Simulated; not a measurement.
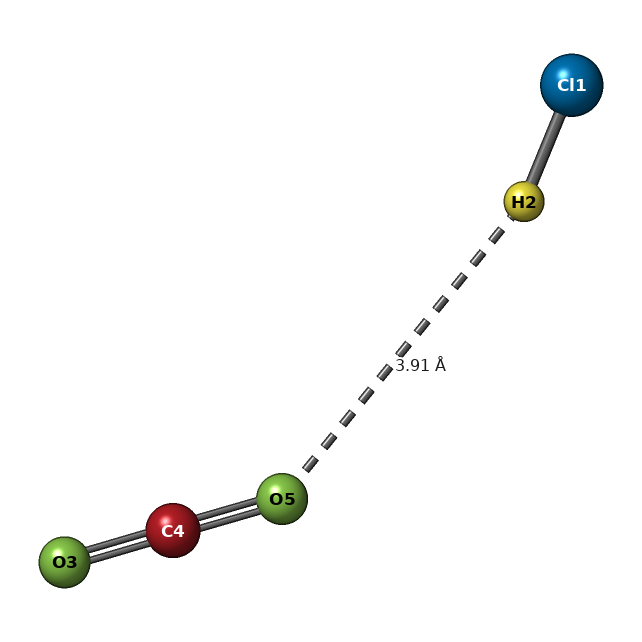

Two molecules or ions; the broken line marks their closest contact (measured against van der Waals radii). Geometry: a pair of rigid molecules at a changed separation. Program: an electronic-structure code.

Q: Which two species are they?

A: HCl and CO2 (`Cl.O=C=O`).

Give the counterpoise-corrected interaction energy (kJ/mol, monomers kept as in the pair) with RHF-CCSD(T) (frozen core)/def2-TZVPPD.

| level | interaction energy (kJ/mol) |
| --- | --- |
| RHF-CCSD(T) (frozen core)/def2-TZVPPD | −1.7 |

Time and hardware: 3 timed runs behind this (CCSD(T)/def2-TZVPPD; inputs of 2 to 5 atoms) needed 9.5 to 45 s of wall time each, on 2 threads of Arm Neoverse V1. The hosts were shared, so the times are rough. The program was a development build.
